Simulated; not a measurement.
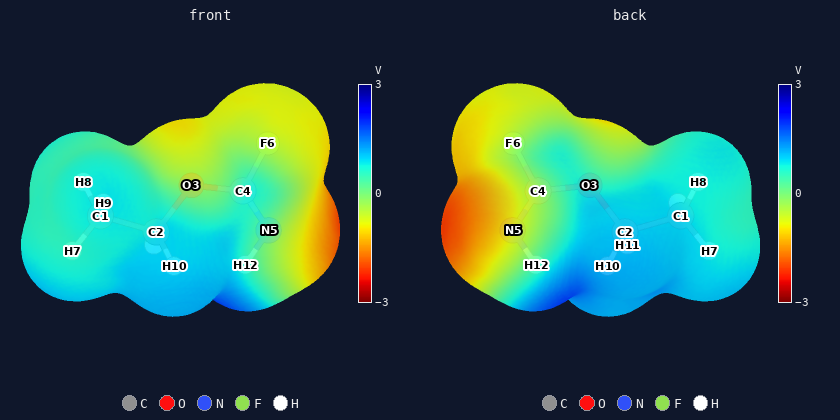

C3H6FNO (SMILES CCOC(=N)F). The electrostatic potential painted on the density surface at 0.002 e/bohr³, seen from the front and from behind; the colour scale runs from red (negative) to blue (positive).

The calculation used RKS B3LYP-D4/def2-SVP.

```xyz
12

C    -0.0404   -1.6392    1.0867
C     0.3477   -0.5825    0.0751
O    -0.5858    0.4937    0.1776
C    -0.4241    1.5377   -0.6412
N     0.4202    1.7887   -1.5359
F    -1.3864    2.4068   -0.3714
H     0.6626   -2.4847    1.0361
H    -1.0545   -2.0160    0.8861
H    -0.0189   -1.2275    2.1068
H     1.3665   -0.1991    0.2664
H     0.3261   -0.9858   -0.9538
H     1.1107    1.0498   -1.6550
```

Where is the surface potential most negative and most positive?

The most negative region (about −2.0 V, or −46 kcal/mol for a unit charge) lies over N5, the most positive (about +1.8 V, or +42 kcal/mol for a unit charge) over H12. N5 is a likely acceptor of a hydrogen bond.

Run time: the B3LYP-D4/def2-SVP relaxation behind this (12 atoms in its input) took 33 s on 2 threads of Arm Neoverse V1, with a peak memory of 0.26 GiB. The host was shared, and the program was a development build.
